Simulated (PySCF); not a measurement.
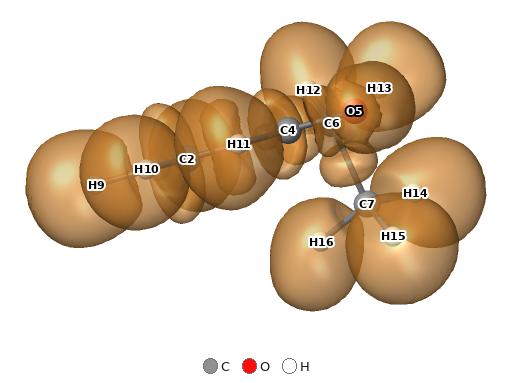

C$_{6}$H$_{9}$O (doublet). Isosurface of the ELF at 0.75 (orange), seen from one side. Core shells and regions of very low density are left out.

Geometry: GFN2-xTB.

The calculation used PySCF 2.14.0, density-fitted response routines, UKS B3LYP, pcH-1 on C H O, non-relativistic, mean-field spin-orbit, GIAO.

```json
{"atom": "C", "x (Å)": "-1.6187", "y (Å)": "-1.5158", "z (Å)": "-0.0176"}
{"atom": "C", "x (Å)": "-1.4560", "y (Å)": "-0.2393", "z (Å)": "0.4007"}
{"atom": "C", "x (Å)": "-0.4060", "y (Å)": "0.6254", "z (Å)": "0.0368"}
{"atom": "C", "x (Å)": "-0.3833", "y (Å)": "1.9621", "z (Å)": "0.5730"}
{"atom": "O", "x (Å)": "0.4620", "y (Å)": "2.8038", "z (Å)": "0.3247"}
{"atom": "C", "x (Å)": "0.7292", "y (Å)": "0.2149", "z (Å)": "-0.8363"}
{"atom": "C", "x (Å)": "1.7795", "y (Å)": "-0.5675", "z (Å)": "-0.0344"}
{"atom": "H", "x (Å)": "-0.9365", "y (Å)": "-1.9899", "z (Å)": "-0.7010"}
{"atom": "H", "x (Å)": "-2.4508", "y (Å)": "-2.1078", "z (Å)": "0.3200"}
{"atom": "H", "x (Å)": "-2.1954", "y (Å)": "0.1740", "z (Å)": "1.0775"}
{"atom": "H", "x (Å)": "-1.2217", "y (Å)": "2.1976", "z (Å)": "1.2581"}
{"atom": "H", "x (Å)": "0.3765", "y (Å)": "-0.4000", "z (Å)": "-1.6661"}
{"atom": "H", "x (Å)": "1.1980", "y (Å)": "1.1180", "z (Å)": "-1.2323"}
{"atom": "H", "x (Å)": "2.6024", "y (Å)": "-0.8545", "z (Å)": "-0.6837"}
{"atom": "H", "x (Å)": "2.1701", "y (Å)": "0.0517", "z (Å)": "0.7688"}
{"atom": "H", "x (Å)": "1.3431", "y (Å)": "-1.4638", "z (Å)": "0.4003"}
```

Q: Identify the bonds, lone pairs and shells in this picture.

A: The surface consists of five regions between bonded C–C atoms (shared pairs), nine regions around hydrogen nuclei and one region on O in which the atom's valence shell and bonds are merged.

Values along some short contacts:
C–O (1.22 Å): the ELF peaks at about 0.85 between the atoms: a short, multiple covalent bond. C–C (1.35 Å): the ELF peaks at about 0.95 between the atoms; a covalent bond.

Cost: the PySCF run behind this (16 atoms in its input) took 97 s (wall time) on one thread of Arm Neoverse N1, with a peak memory of 0.98 GiB. The host was shared, so the time is rough.
